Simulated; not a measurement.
Loss of HBr: C2H2BrF → C2HF + HBr

Species: C2H2BrF `C=C(F)Br`, singlet; C2HF (fluoroacetylene) `C#CF`, singlet; HBr (hydrogen bromide), singlet. 

Shapes, held fixed at every level: PBE0-D4/def2-TZVP. Programs: an electronic-structure code. Electronic energies: no zero-point or thermal term.

| level | kind | ΔE (kJ/mol) | less CCSD(T)/def2-TZVPP | core time (sum over the molecules) |
| --- | --- | --- | --- | --- |
| HF/def2-TZVPP | Hartree–Fock | +173.0 | -21.8 | – |
| r2SCAN-D4/def2-TZVPP | meta-GGA | +217.5 | +22.7 | 23 s |
| B3LYP-D4/def2-TZVPP | global hybrid | +200.5 | +5.7 | 17 s |
| BHLYP-D4/def2-TZVPP | global hybrid | +205.0 | +10.2 | 19 s |
| r2SCAN0-D4/def2-TZVPP | global hybrid | +218.1 | +23.3 | 22 s |
| CCSD(T)/def2-SVP | coupled cluster or CI | +181.3 | -13.5 | 22 s |
| CCSD/def2-TZVPP | coupled cluster or CI | +191.2 | -3.6 | – |
| CCSD(T)/def2-TZVPP | coupled cluster or CI | +194.8 | 0.0 | 34 s |

The highest level, CCSD(T)/def2-TZVPP, gives ΔE = +194.8 kJ/mol; the levels span +173.0 to +218.1. The column of differences is taken from that level and isn't an error. No measured value is set beside it here. Relativity is left out for Br unless named. Correlated rows may include outer-core shells of Br, which these sets cover unevenly. Core time is wall time times threads, on shared x86 and Arm servers, and rough.

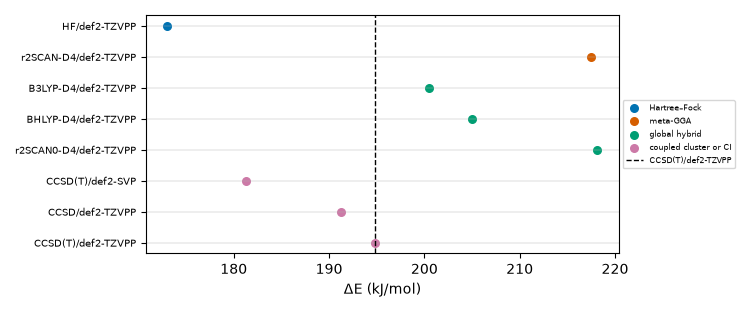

The values of the table, level by level.

Timing: 20 timed runs behind this (inputs of 2 to 6 atoms) took 0.4 to 20 s of wall time each (median 3.5 s), on 2 threads of AMD EPYC 7R13 (where recorded), plus one NVIDIA H100 GPU for one of the runs. Some hosts and some GPUs were shared, so the times are rough. The program was a development build.
